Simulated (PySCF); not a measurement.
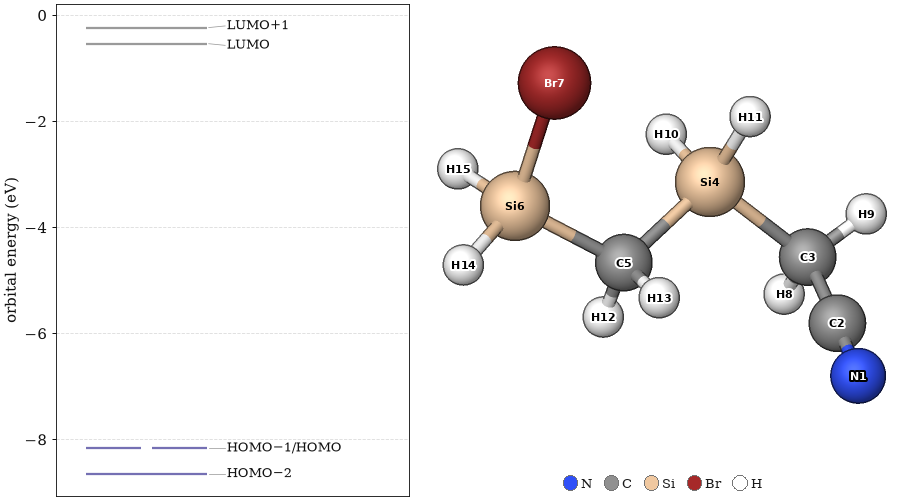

C₃H₈BrNSi₂, SMILES N#CC[SiH2]C[SiH2]Br. Kohn-Sham orbital energies near the frontier, B3LYP/def2-SVPD, PySCF 2.14.0, at a GFN2-xTB geometry (no frequency check), isolated molecule; empty levels in grey, levels within 0.03 eV side by side.

Where do the frontier orbitals lie?

HOMO at −8.15 eV, LUMO at −0.54 eV, 7.61 eV apart.

Is the HOMO or the LUMO degenerate, or nearly so?

The HOMO is one of 2 levels within 0.03 eV and the LUMO stands alone.

Note: the tight-binding geometry is rougher than a DFT one and adds to the error; spin-orbit coupling is left out, and with Br it can shift these levels and split any degenerate set; one conformer of a flexible molecule.

Cost: a run of the TDDFT B3LYP/def2-SVPD calculation behind this (15 atoms in its input) took 2.3 min (wall time) on one thread of Intel Xeon at 2.5 GHz, with a peak memory of 0.95 GiB. The host was shared with other jobs, which can slow a run.
